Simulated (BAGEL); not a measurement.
# One shape, several levels: triplet AlGeH5

We compute a comparison of 3 runs (UHF/3-21G, ROHF/6-31G*, ROHF/def2-TZVP) of triplet AlGeH5. 

Program for the calculation: BAGEL 1.2.2.

4 further runs of the same task are left out: 4 that didn't finish. Runs told in other sessions of the task aren't counted.

## (1) The structure to begin with

The species is AlGeH5 (7 atoms), meant as a triplet with charge 0. SMILES of the parent species: `[AlH2][GeH3]`. Geometry: relaxed at PBE0-D4/def2-TZVP. That shape belongs to the parent species and isn't relaxed for this state.

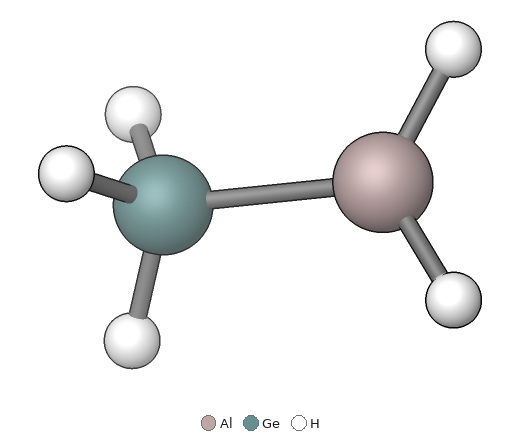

Viewed from a chosen angle; aluminium light grey, germanium teal, hydrogen white.

## (2) The energy at UHF/3-21G (density fitting with qzvpp-jkfit) (run 1)

File input.json:

```json
{ "bagel" : [

{
  "title" : "molecule",
  "basis" : "3-21g",
  "df_basis" : "qzvpp-jkfit",
  "angstrom" : true,
  "geometry" : [
    { "atom" : "Al", "xyz" : [      -0.310000,      -1.404200,       0.123800 ] },
    { "atom" : "Ge", "xyz" : [       0.252900,       0.995600,      -0.122800 ] },
    { "atom" : "H", "xyz" : [       0.625200,      -2.362300,       0.977100 ] },
    { "atom" : "H", "xyz" : [      -1.622500,      -1.993300,      -0.547700 ] },
    { "atom" : "H", "xyz" : [      -0.281000,       1.612500,      -1.430100 ] },
    { "atom" : "H", "xyz" : [      -0.371600,       1.813400,       1.028700 ] },
    { "atom" : "H", "xyz" : [       1.768500,       1.270300,      -0.074600 ] }
  ]
},

{ "title" : "uhf", "nopen" : 2 },

{ "title" : "print", "file" : "orbitals.molden", "orbitals" : true }

]}
```

Command:

```
$ BAGEL_NUM_THREADS=1 BAGEL input.json > input.out
```

The log of the run:

```text
* using 1 threads per process

  ===============================================================
  ===============================================================

  *** Geometry ***

  { "atom" : "Al", "xyz" : [     -0.585815,     -2.653553,      0.233948 ] },
  { "atom" : "Ge", "xyz" : [      0.477912,      1.881411,     -0.232058 ] },
  { "atom" : "H", "xyz" : [      1.181457,     -4.464100,      1.846451 ] },
  { "atom" : "H", "xyz" : [     -3.066081,     -3.766791,     -1.035003 ] },
  { "atom" : "H", "xyz" : [     -0.531013,      3.047183,     -2.702497 ] },
  { "atom" : "H", "xyz" : [     -0.702222,      3.426829,      1.943961 ] },
  { "atom" : "H", "xyz" : [      3.341981,      2.400519,     -0.140974 ] },

  Number of auxiliary basis functions:      484

  Since a DF basis is specified, we compute 2- and 3-index integrals:
    o Being stored without compression. Storage requirement is 0.008 GB

  Number of basis functions:       45
  Number of electrons      :       50

    * METHOD: MOLECULE                             0.15

  *** Open-shell HF ***

  === Nuclear Repulsion ===
   147.6890316176

      * DIIS with orbital gradients will be used.

  === UHF iteration (3-21g) ===
      0      -2308.59408263          0.01619350           0.06
      1      -2308.63233222          0.00507023           0.06
      2      -2308.63572509          0.00181839           0.06
      3      -2308.63653954          0.00079568           0.06
      4      -2308.63679295          0.00034117           0.06
      5      -2308.63691430          0.00011720           0.06
      6      -2308.63694606          0.00002788           0.06
      7      -2308.63694827          0.00000747           0.06
      8      -2308.63694840          0.00000214           0.06
      9      -2308.63694841          0.00000129           0.06
     10      -2308.63694841          0.00000042           0.06
     11      -2308.63694842          0.00000013           0.06
     12      -2308.63694842          0.00000008           0.06
     13      -2308.63694842          0.00000006           0.06
     14      -2308.63694842          0.00000002           0.06
     15      -2308.63694842          0.00000001           0.06
    * SCF iteration converged.

    * S^2 (UHF) is 2.0064

    * Permanent dipole moment:
           (   -0.336587,    -1.459197,     0.142805) a.u.

    * METHOD: UHF                                  1.07

    * METHOD: PRINT                                0.00

  ===============================================================
```

Run time: 1.4 s. Hardware: 1 thread of Arm Neoverse V2, shared host; peak memory 0.079 GiB.

## (3) The energy at ROHF/6-31G(d) (density fitting with qzvpp-jkfit, spherical functions) (run 2)

File input.json:

```json
{ "bagel": [

{
  "title": "molecule",
  "basis": "6-31gs.json",
  "df_basis": "qzvpp-jkfit",
  "angstrom": true,
  "geometry": [
    { "atom": "Al", "xyz": [   -0.310000,   -1.404200,    0.123800 ] },
    { "atom": "Ge", "xyz": [    0.252900,    0.995600,   -0.122800 ] },
    { "atom": "H", "xyz": [    0.625200,   -2.362300,    0.977100 ] },
    { "atom": "H", "xyz": [   -1.622500,   -1.993300,   -0.547700 ] },
    { "atom": "H", "xyz": [   -0.281000,    1.612500,   -1.430100 ] },
    { "atom": "H", "xyz": [   -0.371600,    1.813400,    1.028700 ] },
    { "atom": "H", "xyz": [    1.768500,    1.270300,   -0.074600 ] }
  ]
},
{
  "title": "rohf",
  "nopen": 2
},
{
  "title": "print",
  "file": "orbitals.molden",
  "orbitals": true
}

]}
```

The basis set 6-31G* is read from a file made from the Basis Set Exchange's data (not shown).

Command:

```
$ BAGEL_NUM_THREADS=1 BAGEL input.json > input.out
```

The log of the run:

```text
* using 1 threads per process

  ===============================================================
  ===============================================================

  *** Geometry ***

  { "atom" : "Al", "xyz" : [     -0.585815,     -2.653553,      0.233948 ] },
  { "atom" : "Ge", "xyz" : [      0.477912,      1.881411,     -0.232058 ] },
  { "atom" : "H", "xyz" : [      1.181457,     -4.464100,      1.846451 ] },
  { "atom" : "H", "xyz" : [     -3.066081,     -3.766791,     -1.035003 ] },
  { "atom" : "H", "xyz" : [     -0.531013,      3.047183,     -2.702497 ] },
  { "atom" : "H", "xyz" : [     -0.702222,      3.426829,      1.943961 ] },
  { "atom" : "H", "xyz" : [      3.341981,      2.400519,     -0.140974 ] },

  Number of auxiliary basis functions:      484

  Since a DF basis is specified, we compute 2- and 3-index integrals:
    o Being stored without compression. Storage requirement is 0.014 GB

  Number of basis functions:       60
  Number of electrons      :       50

    * METHOD: MOLECULE                             0.20

  *** Open-shell HF ***

  === Nuclear Repulsion ===
   147.6890316176

      * DIIS with orbital gradients will be used.

  === ROHF iteration (6-31gs.json) ===
      0      -2319.67107961          0.01490886           0.09
      1      -2319.71199900          0.00632283           0.08
      2      -2319.71813827          0.00325257           0.08
      3      -2319.71973649          0.00180401           0.08
      4      -2319.72052070          0.00050741           0.08
      5      -2319.72068775          0.00011710           0.08
      6      -2319.72072658          0.00003680           0.08
      7      -2319.72073061          0.00001773           0.08
      8      -2319.72073177          0.00000494           0.08
      9      -2319.72073215          0.00000269           0.08
     10      -2319.72073231          0.00000169           0.08
     11      -2319.72073232          0.00000093           0.08
     12      -2319.72073236          0.00000022           0.08
     13      -2319.72073235          0.00000008           0.08
     14      -2319.72073234          0.00000004           0.08
     15      -2319.72073234          0.00000001           0.08
     16      -2319.72073234          0.00000001           0.08
    * SCF iteration converged.

    * S^2 (ROHF) is 2.0000

    * Permanent dipole moment:
           (   -0.333201,    -1.470269,     0.134992) a.u.

    * METHOD: ROHF                                 1.56

    * METHOD: PRINT                                0.01

  ===============================================================
```

Run time: 1.9 s. Hardware: 1 thread of Arm Neoverse V2, shared host; peak memory 0.094 GiB.

## (4) The energy at ROHF/def2-TZVP (density fitting with qzvpp-jkfit) (run 3)

File job.json:

```json
{ "bagel": [

{
  "title": "molecule",
  "basis": "def2-tzvp.json",
  "df_basis": "qzvpp-jkfit",
  "angstrom": "true",
  "geometry": [
    { "atom": "Al", "xyz": [   -0.310000,   -1.404200,    0.123800 ] },
    { "atom": "Ge", "xyz": [    0.252900,    0.995600,   -0.122800 ] },
    { "atom": "H", "xyz": [    0.625200,   -2.362300,    0.977100 ] },
    { "atom": "H", "xyz": [   -1.622500,   -1.993300,   -0.547700 ] },
    { "atom": "H", "xyz": [   -0.281000,    1.612500,   -1.430100 ] },
    { "atom": "H", "xyz": [   -0.371600,    1.813400,    1.028700 ] },
    { "atom": "H", "xyz": [    1.768500,    1.270300,   -0.074600 ] }
  ]
},
{ "title": "rohf", "nopen": 2 },
{ "title": "print", "file": "orbitals.molden", "orbitals": "true" }

]}
```

The basis set def2-TZVP is read from a file made from the Basis Set Exchange's data (not shown).

Command:

```
$ BAGEL_NUM_THREADS=1 BAGEL job.json > job.out
```

The log of the run:

```text
* using 1 threads per process

  ===============================================================
  ===============================================================

  *** Geometry ***

  { "atom" : "Al", "xyz" : [     -0.585815,     -2.653553,      0.233948 ] },
  { "atom" : "Ge", "xyz" : [      0.477912,      1.881411,     -0.232058 ] },
  { "atom" : "H", "xyz" : [      1.181457,     -4.464100,      1.846451 ] },
  { "atom" : "H", "xyz" : [     -3.066081,     -3.766791,     -1.035003 ] },
  { "atom" : "H", "xyz" : [     -0.531013,      3.047183,     -2.702497 ] },
  { "atom" : "H", "xyz" : [     -0.702222,      3.426829,      1.943961 ] },
  { "atom" : "H", "xyz" : [      3.341981,      2.400519,     -0.140974 ] },

  Number of auxiliary basis functions:      484

  Since a DF basis is specified, we compute 2- and 3-index integrals:
    o Being stored without compression. Storage requirement is 0.051 GB

  Number of basis functions:      115
  Number of electrons      :       50

    * METHOD: MOLECULE                             0.27

  *** Open-shell HF ***

  === Nuclear Repulsion ===
   147.6890316176

      * DIIS with orbital gradients will be used.

  === ROHF iteration (def2-tzvp.json) ===
      0      -2319.97803921          0.01388807           0.20
      1      -2320.03269899          0.00527879           0.20
      2      -2320.04087980          0.00241405           0.19
      3      -2320.04332292          0.00146373           0.19
      4      -2320.04448530          0.00056843           0.21
      5      -2320.04483775          0.00021703           0.21
      6      -2320.04494463          0.00006430           0.19
      7      -2320.04497602          0.00003333           0.20
      8      -2320.04498038          0.00000901           0.20
      9      -2320.04498214          0.00000474           0.20
     10      -2320.04498244          0.00000336           0.19
     11      -2320.04498254          0.00000230           0.19
     12      -2320.04498254          0.00000101           0.19
     13      -2320.04498258          0.00000038           0.20
     14      -2320.04498257          0.00000020           0.19
     15      -2320.04498256          0.00000009           0.20
     16      -2320.04498256          0.00000004           0.19
     17      -2320.04498256          0.00000002           0.20
     18      -2320.04498256          0.00000001           0.19
     19      -2320.04498256          0.00000001           0.19
    * SCF iteration converged.

    * S^2 (ROHF) is 2.0000

    * Permanent dipole moment:
           (   -0.255774,    -1.197019,     0.085914) a.u.

    * METHOD: ROHF                                 4.20

    * METHOD: PRINT                                0.02

  ===============================================================
```

It took 4.8 s on 1 thread of Arm Neoverse V2, shared host; peak memory 0.16 GiB.

## (5) The series

```csv
run,level,energy (Eh),dipole moment (D),⟨S²⟩,wall time
1,UHF/3-21G (density fitting with qzvpp-jkfit),-2308.636948,3.82,2.006,1.4 s
2,"ROHF/6-31G* (density fitting with qzvpp-jkfit, spherical functions)",-2319.720732,3.85,2.000,1.9 s
3,ROHF/def2-TZVP (density fitting with qzvpp-jkfit),-2320.044983,3.12,2.000,4.8 s
```

## (6) What came out

| quantity | value |
| --- | --- |
| run 3: total energy | -2320.04498 Eh |
| run 3: dipole moment | 3.12 D |
| run 3: ⟨S²⟩ | 2.000 |

In words: The dipole moment (its size) runs from 3.12 D (ROHF/def2-TZVP) to 3.85 D (ROHF/6-31G*). All runs together took 8.1 s, the longest 4.8 s.
